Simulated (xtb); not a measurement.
**C2H9GeNS (SMILES CC[S][GeH2][NH2]): GFN1-xTB**

Aim: a geometry optimisation of C2H9GeNS. 

The results are computed with xtb 6.7.1 later snapshot.

2 further runs of the same task are left out: 2 set aside as unsound or not needed.

## 1. The structure to begin with

C2H9GeNS: 14 atoms, total charge 0, spin state singlet. SMILES: `CC[S][GeH2][NH2]`. All atoms were displaced at random from a relaxed shape. The run starts from this shape.

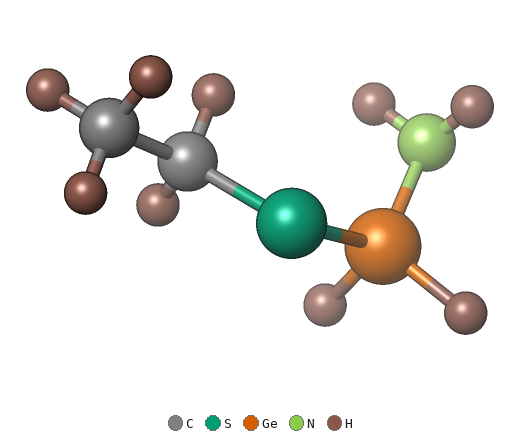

Viewed from a chosen angle; carbon grey, sulfur teal, germanium orange, nitrogen green, hydrogen brown.

## 2. A structure relaxation at GFN1-xTB

The input, geom.xyz:

```xyz
14
start
C     -1.98973000     1.48713000     0.83917000
C     -0.94797000     0.54663000     0.02690000
S     -0.19223000    -0.69092000     1.25558000
Ge     1.22964000    -1.63526000    -0.22972000
N      2.52088000    -0.62100000    -0.93756000
H     -1.34988000     1.98709000     1.60736000
H     -2.42905000     2.23542000     0.11630000
H     -2.74316000     0.82801000     1.26126000
H     -0.16016000     1.21274000    -0.38487000
H     -1.38534000     0.07486000    -0.76604000
H      1.78965000    -2.86464000     0.53029000
H      0.42072000    -2.18085000    -1.36944000
H      3.14981000    -0.34420000    -0.24106000
H      2.18541000     0.09249000    -1.60331000
```

Run with:

```sh
$ xtb geom.xyz --gfn1 --opt tight --chrg 0 --parallel 1 > out.txt
```

The program printed:

```text
* xtb version 6.7.1
[...]
[WARNING] Please study the warnings concerning your input carefully
-1- prog_main_parseArguments: The use of '--gfn1' is discouraged, please use '--gfn 1' next time
########################################################################
[...]
          :  # basis functions                  50          :
[...]
          :  # electrons                        32          :
[...]
          :  Hamiltonian                  GFN1-xTB          :
[...]
          :  net charge                          0          :
          :  unpaired electrons                  0          :
[...]
   *** convergence criteria satisfied after 12 iterations ***
[...]
   *** GEOMETRY OPTIMIZATION CONVERGED AFTER 73 ITERATIONS ***
[...]
   *** convergence criteria satisfied after 3 iterations ***
[...]
         ::                     SUMMARY                     ::
         :::::::::::::::::::::::::::::::::::::::::::::::::::::
         :: total energy             -17.694758141032 Eh    ::
         :: gradient norm              0.000167545503 Eh/a0 ::
         :: HOMO-LUMO gap              5.336192659251 eV    ::
         ::.................................................::
         :: SCC energy               -17.860658523047 Eh    ::
         :: -> electrostatic           0.034492512154 Eh    ::
         :: repulsion energy           0.171200122267 Eh    ::
         :: dispersion energy         -0.005299740251 Eh    ::
         :: halogen bond corr.         0.000000000000 Eh    ::
         :: add. restraining           0.000000000000 Eh    ::
         :: total charge               0.000000000000 e     ::
         :::::::::::::::::::::::::::::::::::::::::::::::::::::
[...]
        16        2.0000           -0.4071316             -11.0786 (HOMO)
        17                         -0.2110302              -5.7424 (LUMO)
[...]
     #   Z sym  total        # sym  WBO       # sym  WBO       # sym  WBO
 ---------------------------------------------------------------------------
     1   6      3.995 --     2      1.027     6      0.987     8      0.987
                             7      0.981
     2   6      3.981 --     1      1.027    10      0.987     9      0.986
                             3      0.938
     3  16      2.333 --     4      1.261     2      0.938
     4  32      4.313 --     3      1.261     5      1.148    11      0.917
                            12      0.902
     5   7      3.125 --     4      1.148    14      0.940    13      0.935
     6   1      1.007 --     1      0.987
     7   1      1.002 --     1      0.981
     8   1      1.008 --     1      0.987
     9   1      1.015 --     2      0.986
    10   1      1.013 --     2      0.987
[...]
          | TOTAL ENERGY              -17.694758141032 Eh   |
          | GRADIENT NORM               0.000167545503 Eh/α |
          | HOMO-LUMO GAP               5.336192659251 eV   |
           -------------------------------------------------
[...]
```

Standard error:

```text
normal termination of xtb
```

Wall time 0.82 s (1 thread of Arm Neoverse V1, shared host).

Steps, from the record of the run:

| step | energy from the first frame kept (eV) |
| --- | --- |
| 0 | 0.0000 |
| 3 | -0.5982 |
| 6 | -0.6111 |
| 9 | -0.6160 |
| 12 | -0.6242 |
| 15 | -0.6287 |
| 18 | -0.6338 |
| 21 | -0.6356 |
| 24 | -0.6367 |
| 27 | -0.6274 |
| 30 | -0.5073 |
| 33 | -0.6473 |
| 36 | -0.6516 |
| 39 | -0.6568 |
| 42 | -0.6641 |
| 45 | -0.6748 |
| 48 | -0.6833 |
| 51 | -0.6884 |
| 54 | -0.6929 |
| 57 | -0.6964 |
| 60 | -0.6979 |
| 63 | -0.6984 |
| 66 | -0.6990 |
| 69 | -0.6993 |
| 72 | -0.6994 |

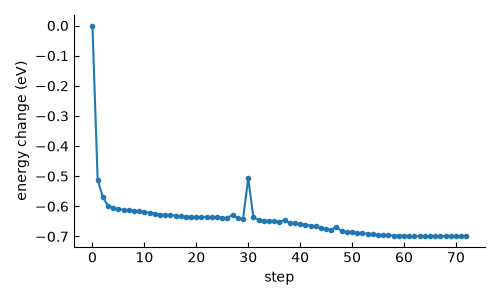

Energy along the run.

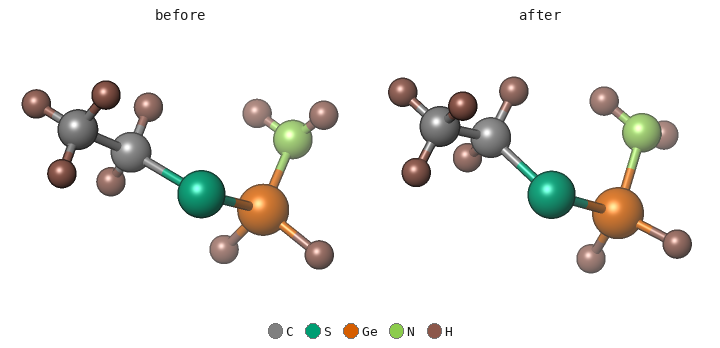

Before and after, at one scale.

After the run. Bond lengths: C1–C2 1.516 Å, C2–S3 1.831 Å, S3–Ge4 2.177 Å, Ge4–N5 1.851 Å, C1–H6 1.090 Å, C1–H7 1.092 Å, C1–H8 1.090 Å, C2–H9 1.091 Å, C2–H10 1.090 Å, Ge4–H11 1.480 Å, Ge4–H12 1.494 Å, N5–H13 1.008 Å, N5–H14 1.007 Å. Some angles: C1–C2–S3 107.5°, C2–S3–Ge4 104.8°, S3–Ge4–N5 107.5°, C1–C2–H9 109.9°, C1–C2–H10 110.0°, S3–C2–H9 110.4°, S3–C2–H10 110.6°, C2–C1–H6 110.4°, C2–C1–H7 109.7°, C2–C1–H8 110.5°.

## 3. What came out

Level: GFN1-xTB.

| quantity | value |
| --- | --- |
| total energy at the end | -17.69476 Eh |
| dipole moment | 3.41 D |
| HOMO energy | -11.08 eV |
| LUMO energy | -5.74 eV |
| HOMO–LUMO gap | 5.34 eV |
| dispersion energy | -13.91 kJ/mol |

In words: At the final geometry: Bond lengths: C1–C2 1.516 Å, C2–S3 1.831 Å, S3–Ge4 2.177 Å, Ge4–N5 1.851 Å, C1–H6 1.090 Å, C1–H7 1.092 Å, C1–H8 1.090 Å, C2–H9 1.091 Å, C2–H10 1.090 Å, Ge4–H11 1.480 Å, Ge4–H12 1.494 Å, N5–H13 1.008 Å, N5–H14 1.007 Å. Some angles: C1–C2–S3 107.5°, C2–S3–Ge4 104.8°, S3–Ge4–N5 107.5°, C1–C2–H9 109.9°, C1–C2–H10 110.0°, S3–C2–H9 110.4°, S3–C2–H10 110.6°, C2–C1–H6 110.4°, C2–C1–H7 109.7°, C2–C1–H8 110.5°. The optimisation took 73 steps and changed the energy by -0.699 eV. Mulliken charges run from -0.52 on N5 to +0.26 on Ge4.
